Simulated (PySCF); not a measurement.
# C4H12NPSi2: what the fields show

Input

```
{"job": {"kind": "nmr", "xc": "PBE0", "basis": "pcSseg-1"}, "charge": 0, "multiplicity": 1}
C     -2.075247    -1.143873     1.028436
C     -1.204504    -0.494575    -0.040985
C     -1.656727     0.949293    -0.307936
C     -2.990917     0.984390    -0.845824
N     -4.051721     0.984287    -1.273189
Si     0.648919    -0.545954     0.436509
P      1.747739     0.646725    -1.102000
Si     3.869541     0.252369    -0.538304
H     -3.123323    -1.136097     0.731448
H     -1.772983    -2.175664     1.188276
H     -1.984850    -0.614496     1.975256
H     -1.334292    -1.056585    -0.973255
H     -0.984665     1.423926    -1.032806
H     -1.639108     1.531889     0.618458
H      0.818558    -0.016128     1.797553
H      1.123233    -1.931400     0.410924
H      1.654955     1.849374    -0.431372
H      4.090646     0.316841     0.908322
H      4.672458     1.271535    -1.211617
H      4.187142    -1.085180    -1.030652
```

Command:

```sh
OMP_NUM_THREADS=1 python probes_run.py task.json out
```

Geometry: GFN2-xTB.

The calculation used PySCF, PBE0/pcSseg-1, SCF density, gas phase, non-relativistic.

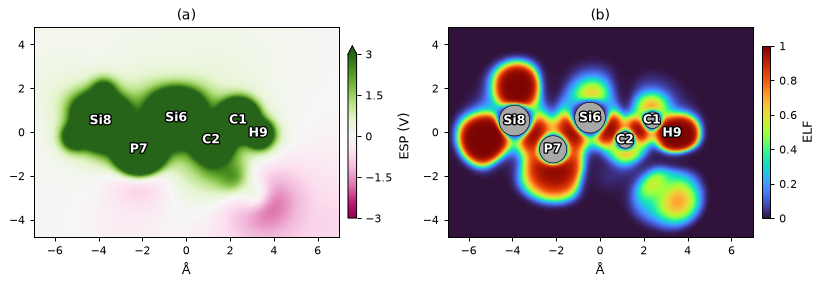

Figure 1. (a) molecular electrostatic potential; (b) electron localisation function on the plane of atoms C2, C1 and H9. Grey discs cover the atomic cores in the ELF map.

### Read the bonding off the picture.

The plane passes through C, Si, P and H nuclei. C–Si (1.91 Å): the ELF peaks at about 0.95 between the atoms, as expected for localised, covalent bonding. Si–P (2.23 Å): the ELF peaks at about 0.95 between the atoms; a covalent bond. C–H (1.09 Å): the ELF climbs to about 1 towards the hydrogen, as it does in any bond to H; a covalent bond by its length. C–C (1.52 Å): the ELF peaks at about 0.95 between the atoms (localised, covalent bonding). The ELF also peaks beside P7, away from the bonds: lone-pair regions. In this plane, outside the dense part of the molecule, the potential is most negative (−1.8 V) near N5, which lies off the plane.

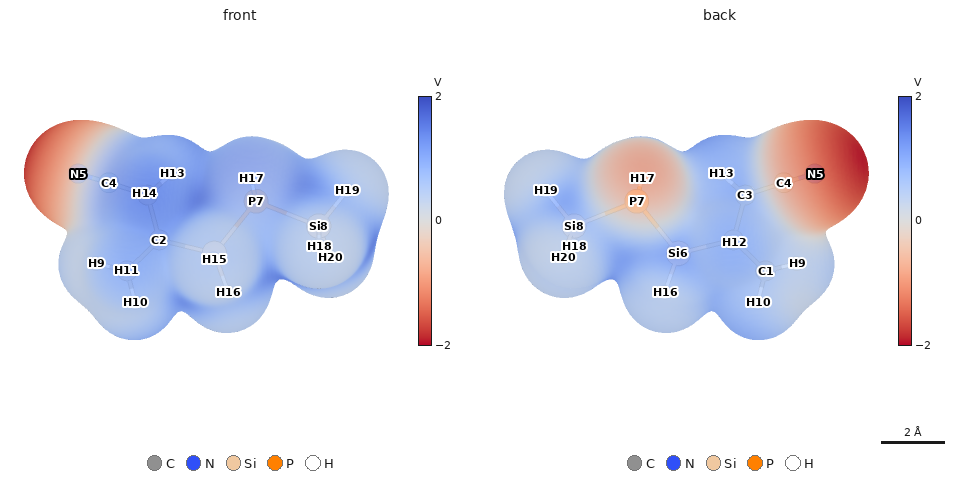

Figure 2. The molecular electrostatic potential painted on the density surface at 0.002 e/bohr³, seen from the front and from behind; red is negative and blue positive.

### Describe the electrostatic potential map.

The most negative region (about −1.9 V) lies over N5, the most positive (about +1.4 V) over C3, Si6 and Si8. N5 is a likely acceptor of a hydrogen bond.

### What dipole moment does the calculation give?

Its dipole moment is 4.46 D.

Timing: the PBE0/pcSseg-1 NMR shielding run behind this (20 atoms in its input) took 97 s (wall time) on one thread of Arm Neoverse N1, with a peak memory of 0.98 GiB. The host was shared with other jobs.
